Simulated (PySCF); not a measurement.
# Geometry relaxation, with input and output: C₃H₂F₂O₃

System: C₃H₂F₂O₃.
Method: PBE0-D3(BJ)/def2-SVP geometry optimisation from a GFN2-xTB Hessian, gas phase (PySCF 2.14.0).

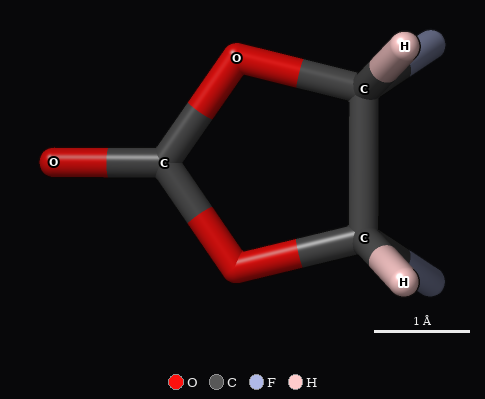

The starting structure (stick view, seen at a tilt).

## Input
```
{"job": {"kind": "geom", "xc": "PBE0", "basis": "def2-SVP", "d3": "d3bj", "grid": 1, "maxiter": 40}, "charge": 0, "multiplicity": 1}
O      2.664137    -0.059610     0.470053
C      1.517169    -0.039900     0.223104
O      0.810677     1.065898    -0.129961
C     -0.534569     0.778261    -0.270505
F     -1.247871     1.414251     0.687777
C     -0.607306    -0.767917    -0.057565
F     -1.366073    -1.053744     1.025871
O      0.707112    -1.129745     0.174362
H     -0.910200     1.124819    -1.241521
H     -1.024192    -1.327660    -0.904143
```

The first line tells a small driver script what to run in PySCF; the rest is the geometry in Å.

Run as:
```bash
OMP_NUM_THREADS=1 python <driver script> task.json out
```

## Output
```
step      E/eV     max force
  0    -14692.29127   0.6026
  1    -14692.30515   0.2148
  2    -14692.30629   0.0343
  3    -14692.30673   0.0785
  4    -14692.29090   0.5841
  5    -14692.30711   0.0547
  6    -14692.30808   0.0440
  7    -14692.30809   0.0492
  8    -14692.30824   0.0145
```

## Trajectory as extended XYZ (Å, eV, eV/Å), 9 frames, from step=0 to step=8
```
10
Properties=species:S:1:pos:R:3:forces:R:3 step=0 energy=-14692.29127
O     2.6641   -0.0596    0.4701    0.3940  -0.0020   0.1310
C     1.5172   -0.0399    0.2231   -0.2440  -0.0180  -0.2290
O     0.8107    1.0659   -0.1300   -0.0240  -0.1050   0.0210
C    -0.5346    0.7783   -0.2705   -0.3960  -0.0750   0.4480
F    -1.2479    1.4143    0.6878    0.2140  -0.2200  -0.1810
C    -0.6073   -0.7679   -0.0576   -0.3880   0.2230   0.4030
F    -1.3661   -1.0537    1.0259    0.2470   0.1460  -0.2310
O     0.7071   -1.1297    0.1744   -0.0180   0.1080  -0.0150
H    -0.9102    1.1248   -1.2415    0.1070  -0.0210  -0.1710
H    -1.0242   -1.3277   -0.9041    0.1070  -0.0360  -0.1760
10
Properties=species:S:1:pos:R:3:forces:R:3 step=1 energy=-14692.30515
O     2.6728   -0.0654    0.4460    0.0050  -0.0020  -0.0200
C     1.5183   -0.0419    0.2131   -0.0490   0.0120   0.0230
O     0.8026    1.0663   -0.1028   -0.0220  -0.0270   0.0290
C    -0.5485    0.7753   -0.2554    0.1170  -0.0080  -0.1800
F    -1.2663    1.4086    0.6798   -0.0560   0.0510   0.0680
C    -0.6205   -0.7594   -0.0450    0.1240  -0.0390  -0.1280
F    -1.3627   -1.0460    1.0315   -0.0610  -0.0230   0.0760
O     0.7022   -1.1249    0.1753   -0.0200   0.0250  -0.0030
H    -0.8794    1.1105   -1.2534   -0.0160  -0.0240   0.0850
H    -1.0098   -1.3185   -0.9117   -0.0220   0.0350   0.0490
10
Properties=species:S:1:pos:R:3:forces:R:3 step=2 energy=-14692.30629
O     2.6726   -0.0671    0.4469   -0.0210   0.0000  -0.0080
C     1.5178   -0.0420    0.2149    0.0190   0.0060   0.0010
O     0.8014    1.0685   -0.0887   -0.0090  -0.0150   0.0110
C    -0.5456    0.7752   -0.2581   -0.0030   0.0070  -0.0050
F    -1.2770    1.4075    0.6719    0.0090   0.0010  -0.0140
C    -0.6174   -0.7598   -0.0481    0.0040   0.0020   0.0340
F    -1.3520   -1.0431    1.0392    0.0060  -0.0040  -0.0140
O     0.7042   -1.1265    0.1616   -0.0010   0.0060  -0.0180
H    -0.8728    1.1088   -1.2557    0.0040   0.0000   0.0170
H    -1.0223   -1.3169   -0.9064   -0.0070  -0.0050  -0.0050
10
Properties=species:S:1:pos:R:3:forces:R:3 step=3 energy=-14692.30673
O     2.6725   -0.0704    0.4467   -0.0140   0.0010  -0.0010
C     1.5177   -0.0427    0.2154    0.0110   0.0090  -0.0100
O     0.7981    1.0727   -0.0612   -0.0160  -0.0390   0.0150
C    -0.5451    0.7757   -0.2578   -0.0360   0.0140   0.0220
F    -1.2978    1.4095    0.6549    0.0380  -0.0270  -0.0400
C    -0.6165   -0.7596   -0.0486   -0.0300   0.0090   0.0720
F    -1.3313   -1.0419    1.0541    0.0310   0.0130  -0.0440
O     0.7074   -1.1293    0.1346   -0.0040   0.0290  -0.0230
H    -0.8545    1.1056   -1.2627    0.0170   0.0000   0.0200
H    -1.0415   -1.3148   -0.8979    0.0030  -0.0090  -0.0110
10
Properties=species:S:1:pos:R:3:forces:R:3 step=4 energy=-14692.29090
O     2.6704   -0.0860    0.4478   -0.0390   0.0060   0.0050
C     1.5164   -0.0457    0.2170   -0.0800   0.0060  -0.0730
O     0.7809    1.0913    0.0729   -0.2360  -0.5060  -0.0710
C    -0.5440    0.7772   -0.2567   -0.1560   0.1390   0.2170
F    -1.3967    1.4154    0.5725    0.3800  -0.2460  -0.2850
C    -0.6135   -0.7582   -0.0510   -0.1360  -0.0580   0.1980
F    -1.2290   -1.0320    1.1267    0.2440   0.0750  -0.3750
O     0.7226   -1.1420    0.0002   -0.2090   0.5400   0.0770
H    -0.7633    1.0912   -1.2961    0.0930  -0.0230   0.1770
H    -1.1349   -1.3066   -0.8560    0.1390   0.0670   0.1300
10
Properties=species:S:1:pos:R:3:forces:R:3 step=5 energy=-14692.30711
O     2.6717   -0.0714    0.4465    0.0200   0.0000   0.0070
C     1.5172   -0.0426    0.2155   -0.0130  -0.0050  -0.0160
O     0.7956    1.0733   -0.0479    0.0050   0.0010   0.0070
C    -0.5452    0.7755   -0.2576   -0.0310  -0.0010   0.0450
F    -1.3057    1.4116    0.6457    0.0120  -0.0270  -0.0120
C    -0.6164   -0.7596   -0.0479   -0.0430   0.0120   0.0170
F    -1.3215   -1.0425    1.0602    0.0210   0.0190  -0.0090
O     0.7085   -1.1296    0.1211    0.0080   0.0030  -0.0090
H    -0.8452    1.1039   -1.2648    0.0120   0.0030  -0.0190
H    -1.0502   -1.3140   -0.8935    0.0090  -0.0050  -0.0100
10
Properties=species:S:1:pos:R:3:forces:R:3 step=6 energy=-14692.30808
O     2.6702   -0.0765    0.4443    0.0420  -0.0010   0.0130
C     1.5157   -0.0434    0.2150   -0.0380  -0.0070  -0.0160
O     0.7876    1.0774   -0.0005    0.0090   0.0040   0.0030
C    -0.5460    0.7754   -0.2561   -0.0150  -0.0060   0.0280
F    -1.3379    1.4123    0.6165    0.0000  -0.0160   0.0060
C    -0.6168   -0.7584   -0.0478   -0.0310   0.0100  -0.0170
F    -1.2865   -1.0382    1.0835    0.0150   0.0120   0.0050
O     0.7120   -1.1311    0.0760    0.0010   0.0010   0.0030
H    -0.8102    1.0993   -1.2750    0.0060   0.0000  -0.0200
H    -1.0793   -1.3121   -0.8784    0.0110   0.0040  -0.0040
10
Properties=species:S:1:pos:R:3:forces:R:3 step=7 energy=-14692.30809
O     2.6692   -0.0800    0.4437    0.0030  -0.0020   0.0030
C     1.5144   -0.0442    0.2146   -0.0140  -0.0020  -0.0070
O     0.7825    1.0800    0.0301   -0.0210  -0.0410  -0.0050
C    -0.5466    0.7753   -0.2553   -0.0060   0.0110   0.0150
F    -1.3592    1.4114    0.5983    0.0250  -0.0180  -0.0160
C    -0.6175   -0.7571   -0.0485   -0.0070  -0.0080   0.0120
F    -1.2621   -1.0344    1.0996    0.0210   0.0070  -0.0330
O     0.7139   -1.1319    0.0464   -0.0190   0.0450   0.0060
H    -0.7874    1.0958   -1.2825    0.0070  -0.0010   0.0170
H    -1.0984   -1.3103   -0.8690    0.0100   0.0080   0.0100
10
Properties=species:S:1:pos:R:3:forces:R:3 step=8 energy=-14692.30824
O     2.6697   -0.0781    0.4444    0.0010  -0.0020   0.0020
C     1.5149   -0.0439    0.2147    0.0010   0.0000  -0.0020
O     0.7854    1.0782    0.0119    0.0000  -0.0020   0.0020
C    -0.5464    0.7753   -0.2557   -0.0080   0.0010   0.0060
F    -1.3468    1.4107    0.6096    0.0050  -0.0050  -0.0030
C    -0.6174   -0.7575   -0.0485   -0.0060   0.0020   0.0130
F    -1.2756   -1.0355    1.0904    0.0040   0.0020  -0.0100
O     0.7124   -1.1311    0.0639    0.0010   0.0010  -0.0050
H    -0.8005    1.0978   -1.2784    0.0020   0.0030   0.0010
H    -1.0869   -1.3112   -0.8747    0.0010  -0.0010  -0.0050
```

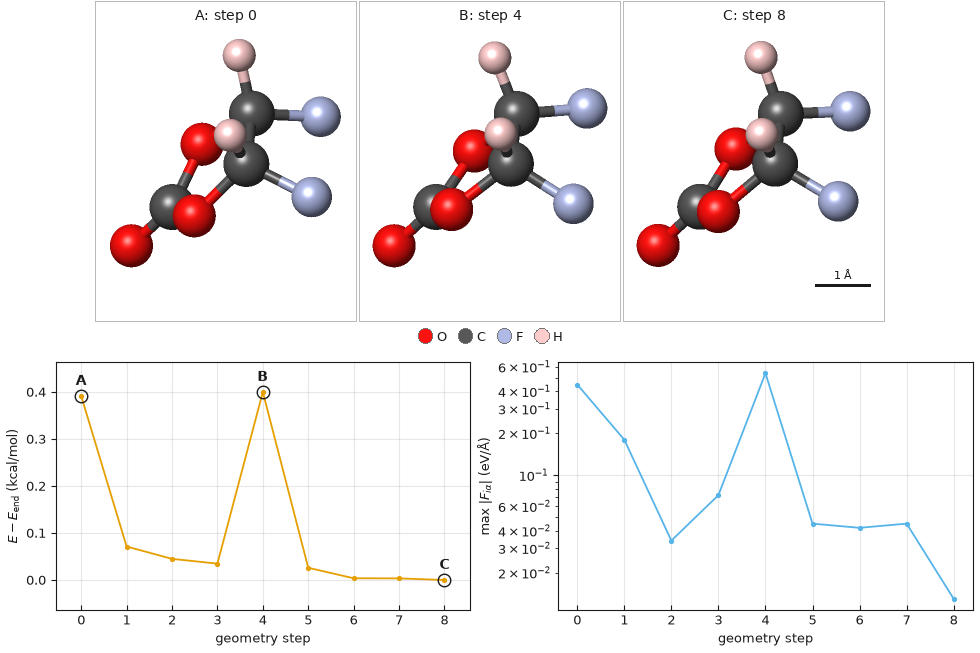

Frames of the relaxation (ball-and-stick view, seen at a tilt) above the curves, on which the letters mark them (steps are counted from 0).

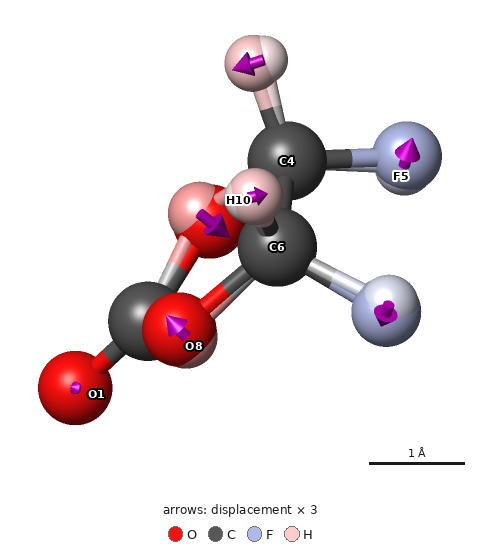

Start (faint) and end (solid) with the displacements as pink arrows, magnified 3 times (ball-and-stick view, seen at a tilt). The two geometries are laid on each other by the best rigid fit. The atom that moves furthest after the best rigid fit is O3 (0.14 Å). By element the largest moves are O 0.14 Å, F 0.13 Å, H 0.12 Å, C 0.02 Å. Among the contacts that change: C4–F5 1.353 → 1.339 Å, C4–C6 1.562 → 1.548 Å, C2–O3 1.359 → 1.354 Å, C4–H9 1.097 → 1.102 Å. The energy falls by 0.39 kcal/mol in 8 geometry steps. The largest force component goes from 0.45 to 0.013 eV/Å. (Atoms are counted from 1 in the order of the input.)

## Summary

| quantity | value |
| --- | --- |
| outcome | converged |
| total energy | −539.932374 hartree |
| hardware | 1 CPU thread, shared host |
| wall time | 65 s |
| peak memory | 0.56 GiB |

Hardware used: one thread of Intel Xeon at 2.7 GHz. The machine was shared with other jobs.
